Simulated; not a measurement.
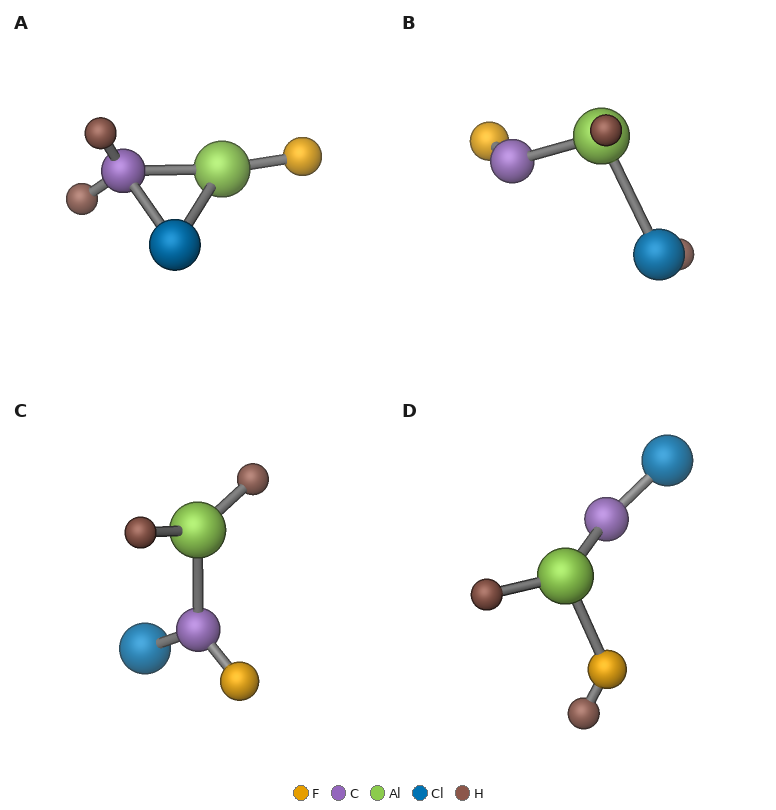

4 stationary structures of one formula. Charge +1, singlet. Geometries: PBE-D4/def2-SVP. Electronic energies: PBE-D4/def2-SVP, without zero-point energy. No frequency run is at hand to confirm each as a minimum.

> Which is lowest in energy, and by how much?

A is lowest (Cs); C lies 3.253 eV above it (Cs), D lies 4.572 eV above it (C1), B lies 4.974 eV above it (C1).

Cost: 4 timed runs behind this (inputs of 6 atoms) needed 7 to 32 s of wall time each, on 2 threads of Intel Xeon Platinum 8488C. The hosts were shared, and the program was a development build.
